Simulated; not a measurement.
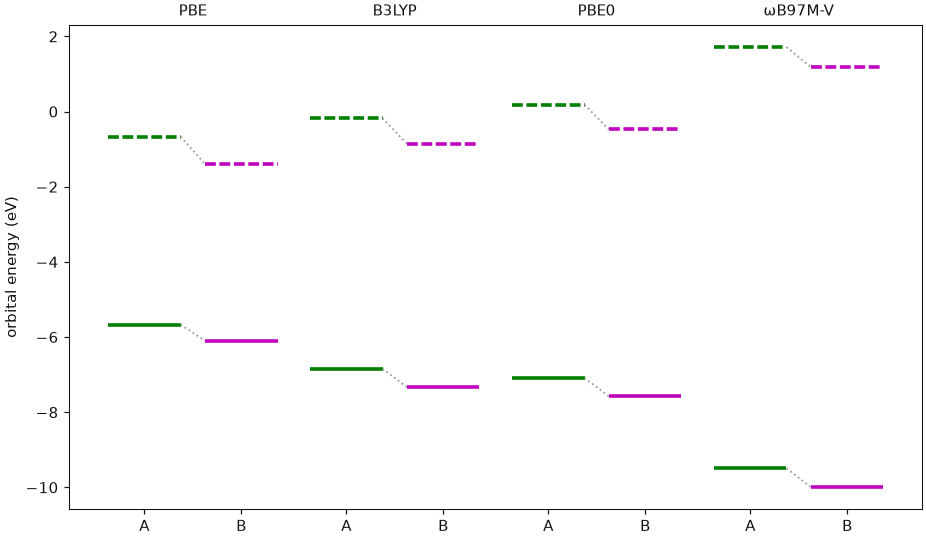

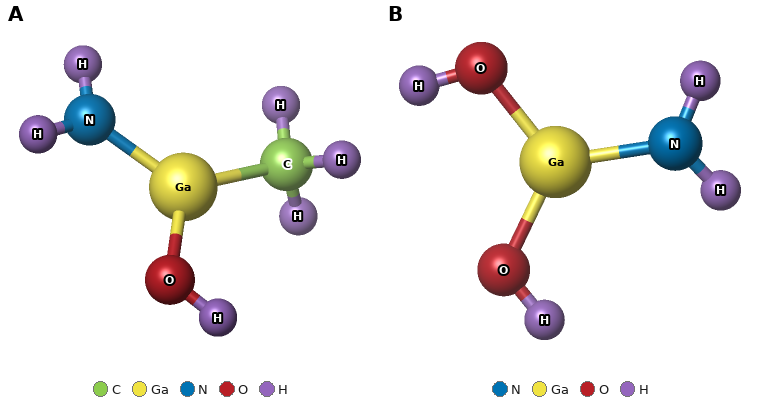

One change: A, CH₆GaNO (SMILES [CH3][Ga]([NH2])[OH]), becomes B, GaNH₄O₂ (SMILES [NH2][Ga]([OH])[OH]). CH₃ on Ga is replaced by OH. HOMO (solid) and LUMO (dashed) computed in def2-TZVPP at PBE0-D4/def2-TZVP geometries, both minima by their frequencies, gas phase. Empty levels above zero depend strongly on the basis.

**What does the change do to HOMO and LUMO?**

PBE: the HOMO falls by 0.43 eV, the LUMO falls by 0.72 eV, and the separation goes from 5.00 to 4.71 eV. B3LYP: the HOMO falls by 0.49 eV, the LUMO falls by 0.68 eV, and the separation goes from 6.67 to 6.48 eV. PBE0: the HOMO falls by 0.49 eV, the LUMO falls by 0.66 eV, and the separation goes from 7.27 to 7.10 eV. ωB97M-V: the HOMO falls by 0.49 eV, the LUMO falls by 0.53 eV, and the separation goes from 11.21 to 11.17 eV.

**Do the functionals agree on the effect?**

They agree on the direction for both levels; the HOMO shift lies between −0.49 and −0.43 eV and the LUMO shift between −0.72 and −0.53 eV, while the separations themselves differ by up to 6.5 eV between functionals.
